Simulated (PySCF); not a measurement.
## A study: AlF3, SMILES `F[Al](F)F`

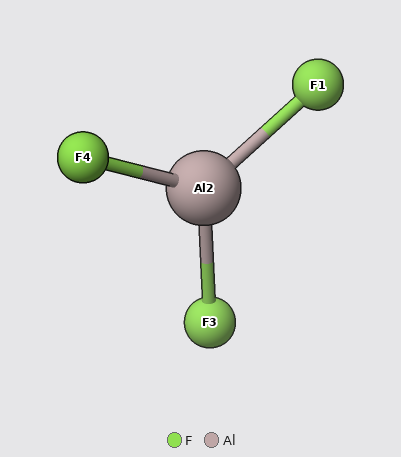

The molecule, with its atoms numbered as below. No frequency check shows the geometry to be a minimum.

Cartesian coordinates (Å):

```
F1      -1.0552   -1.2441    0.0000
Al2      0.0000    0.0000    0.0000
F3      -0.5498    1.5359    0.0000
F4       1.6050   -0.2918    0.0000
```

### 1. Bonding charge

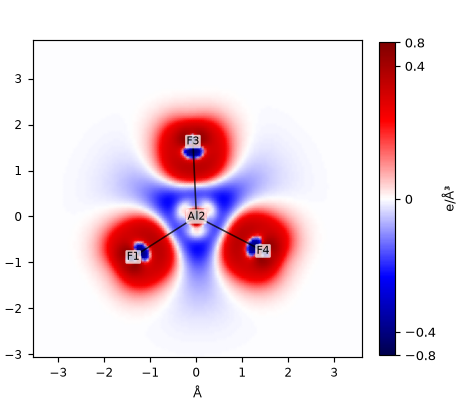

Deformation density (molecule less spherical, spin-averaged free atoms) in the molecular plane; colour scale in e/Å³, logarithmic beyond ±0.1; red: gain, blue: loss.

Method: B3LYP/def2-SVPD; geometry: GFN2-xTB; program: PySCF.

> How much density has each bond in this plane gained at its critical point, relative to the free atoms?

Al2–F4, F1–Al2 and Al2–F3: +0.02 e/Å³ at the bond critical point (bond length 1.63 Å); up to 0.6 Å beside the axis the gain reaches +0.27 e/Å³. In all, 1.1 electrons gather in the regions of gain relative to the promolecule. A small or negative value marks a very polar bond, one between electron-rich atoms, whose free-atom densities already overlap strongly, a long bond to a heavier atom, or a closed-shell contact such as a hydrogen bond.

> Where do the Hirshfeld charges lie?

The highest Hirshfeld charge is on Al2 (+0.84 e), the lowest on F1, F3 and F4 (−0.28 e).

```
atom  charge (e)
  F1       −0.28
 Al2       +0.84
  F3       −0.28
  F4       −0.28
```

### 2. Bond critical points

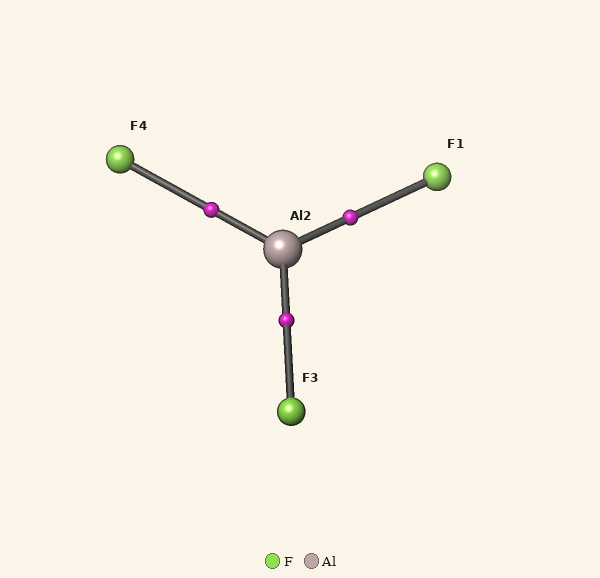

Molecular graph of the electron density (QTAIM): bond paths, bond critical points (magenta), ring points (cyan, if any); weak paths are dashed.

> How many critical points of each kind are there, and does the count close?

4 nuclei, 3 bond, 0 ring and 0 cage critical points: 4 − 3 + 0 − 0 = 1, as the Poincaré–Hopf relation requires.

> What does the calculation give at each kind of bond critical point?

```json
{"bond": "Al2–F4 (3 alike)", "length (Å)": "1.631", "ρ (a.u.)": "0.106", "∇²ρ (a.u.)": "+1.10", "ε": "0.04", "H (a.u.)": "+0.020"}
```

> What kind of interaction is Al2–F4?

Closed-shell in type, a strong and largely ionic bond: ρ = 0.106, ∇²ρ = +1.10, H = +0.020 a.u.

### 3. Local ionisation energy

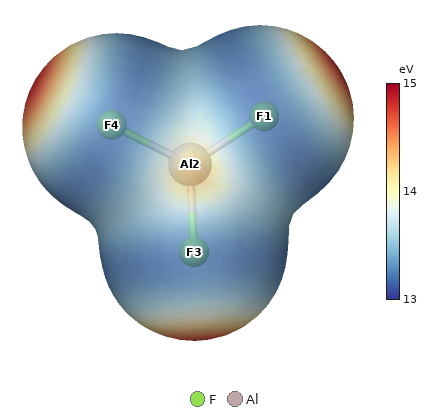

Average local ionisation energy on the surface of electron density 0.001 a.u.

> Locate the minima of the map.

The lowest value is 13.1 eV, off the molecular plane, over F1 (1.8 Å), and at like points elsewhere. For comparison, the highest occupied orbital lies at −11.6 eV.

> What volume does the surface enclose, and what is the dipole moment?

About 66 Å³; the dipole moment is 0.0 D.

### 4. In an electric field

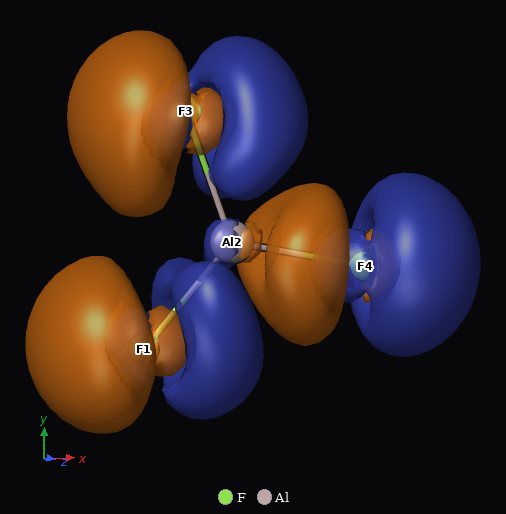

Change of the electron density in a uniform field of 0.21 V/Å, surfaces at ±0.0008 e/Å³ (orange: gain, blue: loss).

> Along which Cartesian direction does the field point?

Along +x: electrons gather on the −x side, against the field.

> How large is the response?

The induced dipole is 0.22 D (along the field); α along this axis, from the fields in both directions, is 21 bohr³ (3.2 Å³).

> Which atoms gain and lose the most charge?

Electrons gather most on F1 (Hirshfeld charge changes by −0.005 e) and leave F4 most (+0.007 e); 0.024 electrons are displaced in all.

### 5. Removing or adding an electron

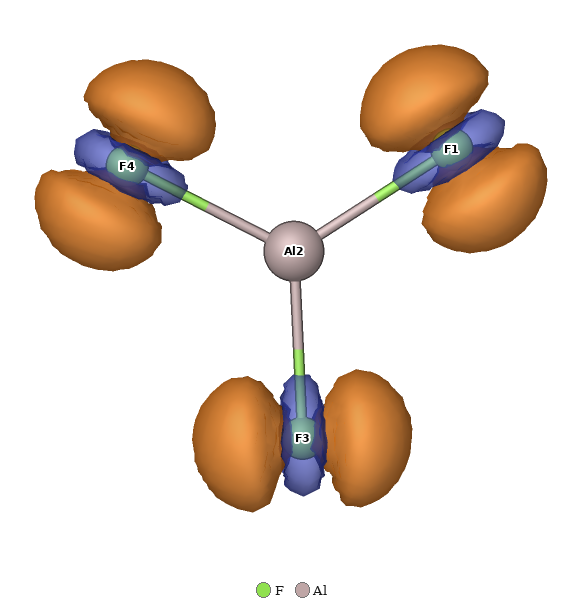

Fukui function f⁻ = ρ(N) − ρ(N−1) at fixed geometry, surfaces at ±0.05 e/Å³ (orange positive, blue negative).

Computed with PySCF, B3LYP/def2-SVPD, geometry: GFN2-xTB.

> On which atoms does the density change most on removal of an electron?

f⁻ (Hirshfeld-condensed) is largest on F1, F3 and F4 (0.26 each) and Al2 (0.23); the vertical ionisation energy is 14.50 eV. Condensed values hint at sites of electrophilic attack but needn't mark the atom that reacts. Shares this close don't rank the sites. Orbital relaxation makes it negative in places (0.16 e in all).

Cost: 3 timed runs behind this (inputs of 4 atoms) took 4.6 to 70 s of wall time each, on one thread of Arm Neoverse V2. The hosts were shared with other jobs.
